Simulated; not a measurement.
# HNOP (SMILES [N]=PO) (doublet): what the fields show

The calculation's input:

```
crystal:
  periodic: [false, false, false]
  atoms:
    - {symbol: "N", position_ang: [-1.263642, -1.484010, -1.575162]}
    - {symbol: O, position_ang: [-0.777658, 1.060987, -1.682437]}
    - {symbol: P, position_ang: [-1.547172, -0.124583, -0.881933]}
    - {symbol: H, position_ang: [-0.939535, 1.916666, -1.269010]}
basis:
  gaussian:
    orbitals: def2-TZVPD
magnetization:
  spin_polarized: true
  initial_magnetization: 1
hamiltonian:
  xc: {name: PBE0}
output:
  forces: true
  orbitals: {seedname: orbitals}
```

Launched as:

```sh
dft run input.yaml --threads 2 --pin off --max-ram 4350MiB --events-out events.jsonl --progress --plain --runs-dir runs
```

Geometry: PBE0-D4/def2-TZVP.

Method: isolated molecule in a Gaussian basis; Kohn-Sham density functional theory, functional PBE0.

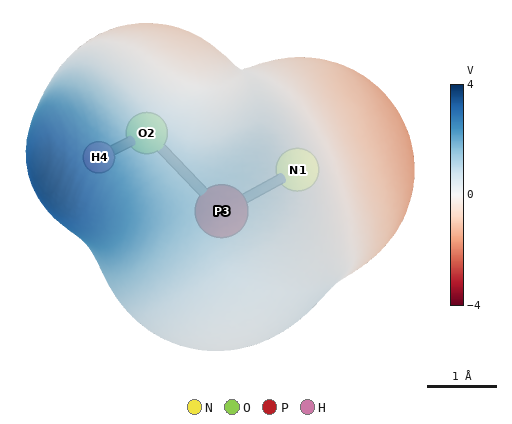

Figure 1. The electrostatic potential painted on the density surface at 0.002 e/bohr³, seen at a tilt; red is negative and blue positive.

Describe the electrostatic potential map.

The most negative region (about −1.7 V) lies over N1, the most positive (about +3.6 V) over H4. N1 is a likely acceptor of a hydrogen bond.

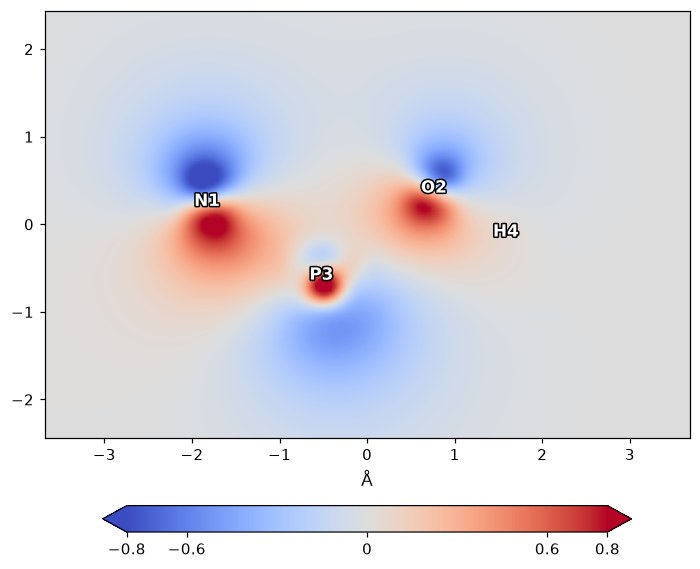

Figure 2. One frontier orbital on the molecular plane (values in Å⁻³ᐟ²; the overall sign is arbitrary).

Which orbital is it: HOMO (α) or LUMO (α)?

The HOMO (α), at −8.33 eV. By Hirshfeld shares it lies mainly on P3 (about 50 %), N1 (about 35 %) and O2 (about 15 %); it is symmetric in the molecular plane (an in-plane orbital: σ, lone-pair or in-plane π type).

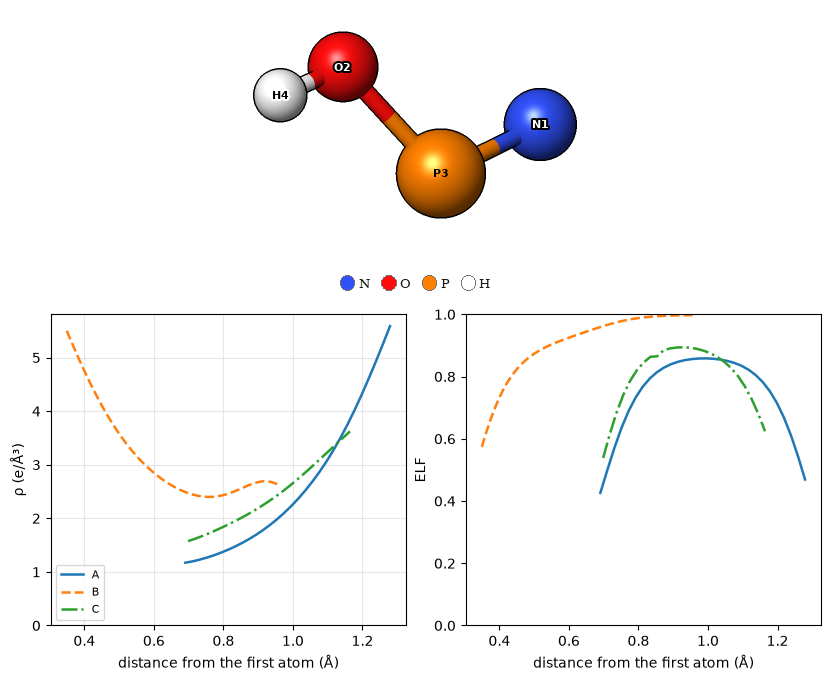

Figure 3. Electron density and electron localisation function along straight lines between neighbouring atoms. The curves leave out the atomic cores. The structure is drawn too.

Which curve belongs to which contact (O–H, P–N and P–O)? The first atom named is at distance zero.

Curve A: P–O (1.62 Å): ρ at the midpoint is about 1.4 e/Å³; the ELF peaks at about 0.85 between the atoms: a polar covalent bond. Curve B: O–H (0.96 Å): ρ at the midpoint is about 3.8 e/Å³; the ELF climbs to about 1 towards the hydrogen, as it does in any bond to H (a covalent bond by its length). Curve C: P–N (1.55 Å): ρ is about 1.8 e/Å³ halfway; the ELF peaks at about 0.90 between the atoms: a short, strongly polar bond.

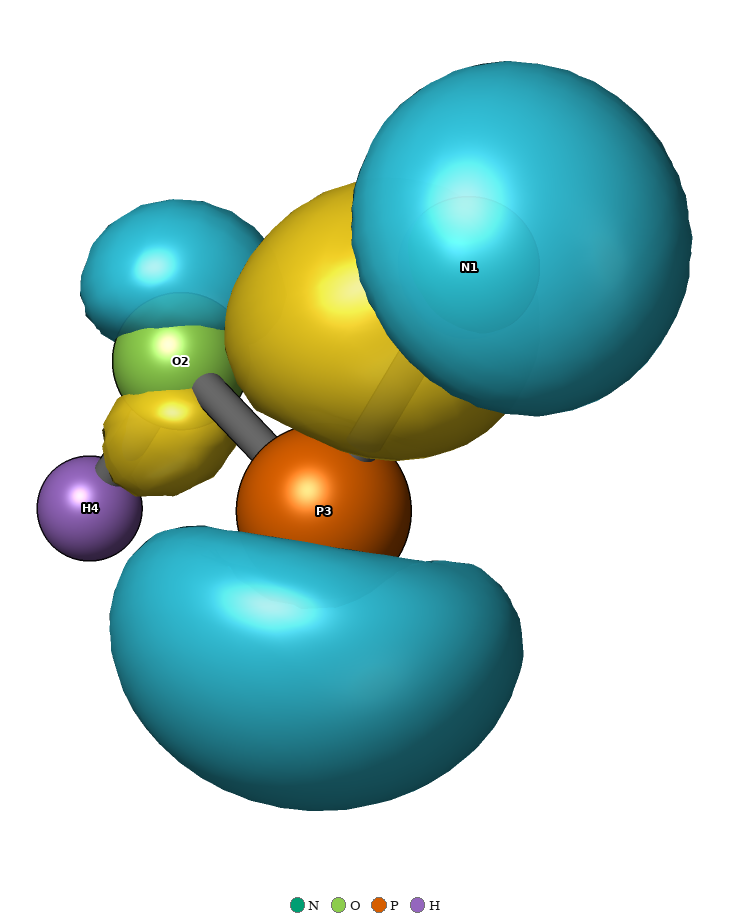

Figure 4. The HOMO−1 (β) at ±0.2 Å⁻³ᐟ² (yellow and cyan are the two phases), seen at an oblique angle.

What is the character of this orbital?

By Hirshfeld shares it lies mainly on N1 (about 45 %), P3 (about 45 %) and O2 (about 10 %); it is symmetric in the molecular plane (an in-plane orbital: σ, lone-pair or in-plane π type). Its energy is −8.53 eV.

Time and hardware: the run behind this (4 atoms in its input) took 11 s (wall time) on 2 threads of AMD EPYC (Zen 3). The host was shared, so the time is rough. The program was a development build.
